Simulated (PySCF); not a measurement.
# Run report: TlI, single-point calculation

TlI (thallium iodide), multiplicity 3, SMILES [I][Tl], computed with r2SCAN/def2-TZVPP, UKS, core potentials def2-svp (PySCF 2.14.0).

The geometry is that of the parent species in another charge or spin state. The geometry comes from this level: GFN2-xTB.

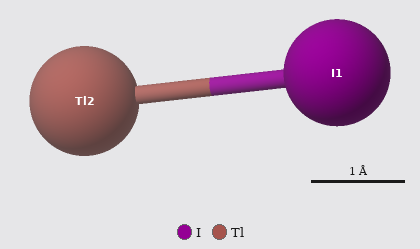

*The structure (ball-and-stick view, seen at a tilt; atoms are numbered from 1 in the order of the input). Sticks mark near contacts.*

Bond lengths as drawn: I–Tl 2.82 Å.

## Input file (job.py)
```python
from pyscf import gto, dft

mol = gto.Mole()
mol.atom = 'I 0.000000 0.000000 0.000000; Tl 0.000000 0.000000 2.824060'
mol.ecp = 'def2-svp'
mol.max_memory = 1860
mol.verbose = 3
mol.spin = 2
mol.basis = 'def2-tzvpp'
mol.charge = 0
mol.build()

ks = dft.UKS(mol, xc='r2scan')
ks.conv_tol = 1e-10
ks.grids.level = 5
ks.kernel()
if not ks.converged:
    ks = ks.newton().run(ks.mo_coeff, ks.mo_occ)

etot = ks.e_tot
print(f'total energy: {etot:.8f} hartree')
```

Run as:
```bash
OMP_NUM_THREADS=1 python job.py
```

## Log
```
WARN: HOMO -0.768170589469965 >= LUMO -1.12526865429999

WARN: HOMO 0.0762410280749153 >= LUMO 0.00721619323402756

WARN: HOMO -0.075889663375988 >= LUMO -0.199940977738362

WARN: HOMO -0.146822075738381 >= LUMO -0.223798109766635

WARN: HOMO -0.092252267717658 >= LUMO -0.220171880097906

WARN: HOMO -0.114484253458612 >= LUMO -0.238581128914277

WARN: HOMO -0.111770972037116 >= LUMO -0.238918230583061

WARN: HOMO -0.114107536246384 >= LUMO -0.23324052085439

WARN: HOMO -0.114000334488564 >= LUMO -0.231692272759776

WARN: HOMO -0.113471696448875 >= LUMO -0.231699790925629

WARN: HOMO -0.113459470132161 >= LUMO -0.231707579394843

WARN: HOMO -0.113462933640792 >= LUMO -0.231691873569884

WARN: HOMO -0.113463574098916 >= LUMO -0.231695695821635

WARN: HOMO -0.11346263707784 >= LUMO -0.23169529751994

WARN: HOMO -0.113462834821758 >= LUMO -0.231695377585755

WARN: HOMO -0.113462956520539 >= LUMO -0.231695314745126

WARN: HOMO -0.113463011392057 >= LUMO -0.231695301449635

WARN: HOMO -0.113464266456516 >= LUMO -0.231695157681784

WARN: HOMO -0.113465999263068 >= LUMO -0.231695293622993

WARN: HOMO -0.113465474004958 >= LUMO -0.231695285975026

WARN: HOMO -0.113492585475696 >= LUMO -0.231695435587438

WARN: HOMO -0.113488793720568 >= LUMO -0.231695511233316

WARN: HOMO -0.113473701261804 >= LUMO -0.23169528529226

WARN: HOMO -0.113468777700443 >= LUMO -0.231695365190651

WARN: HOMO -0.113462529753793 >= LUMO -0.231695269998013

WARN: HOMO -0.113463377088262 >= LUMO -0.231695183972288

WARN: HOMO -0.113462697045687 >= LUMO -0.231695341313676

converged SCF energy = -470.379500036217  <S^2> = 2.0096262  2S+1 = 3.0064106
total energy: -470.37950004 hartree
```

## Key numbers

- outcome: converged
- total energy: −470.379500 hartree
- basis functions: 100
- ⟨S²⟩: 2.010
- dipole moment: 0.41 D
- hardware: 1 thread of Arm Neoverse V2, 24 GiB of memory available, shared host
- wall time: 63 s
- peak memory: 0.55 GiB
